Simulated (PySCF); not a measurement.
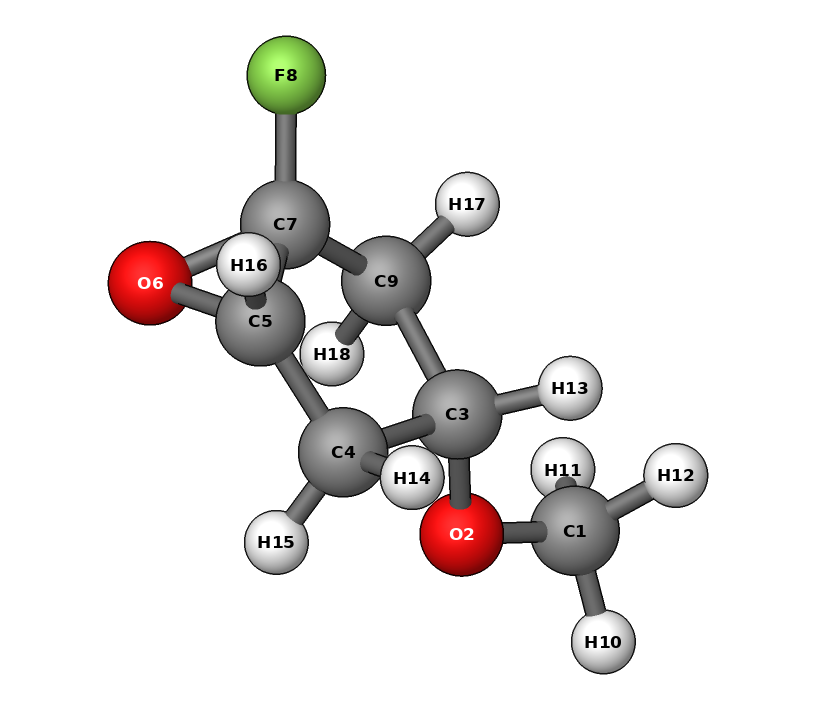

Geometry: a frame of a GFN2-xTB molecular-dynamics simulation, not a minimum. Method: GIAO PBE0/pcSseg-1 NMR shielding, non-relativistic, gas phase (PySCF 2.14.0). Principal shieldings σ11 ≤ σ22 ≤ σ33, span Ω = σ33 − σ11, skew κ = 3(σiso − σ22)/Ω.

> Which O atom has the most anisotropic shielding?

O6, with a span of 322 ppm.

Give the shielding tensors of the O atoms.

| atom | σ11 | σ22 | σ33 | σiso | Ω | κ |
| --- | --- | --- | --- | --- | --- | --- |
| O2 | 192.0 | 263.1 | 346.6 | 267.2 | 154.6 | 0.08 |
| O6 | 24.7 | 222.7 | 346.9 | 198.1 | 322.3 | −0.23 |

Shieldings and span in ppm.

Time and hardware: the PBE0/pcSseg-1 NMR shielding run behind this (18 atoms in its input) took 87 s (wall time) on one thread (processor not recorded).
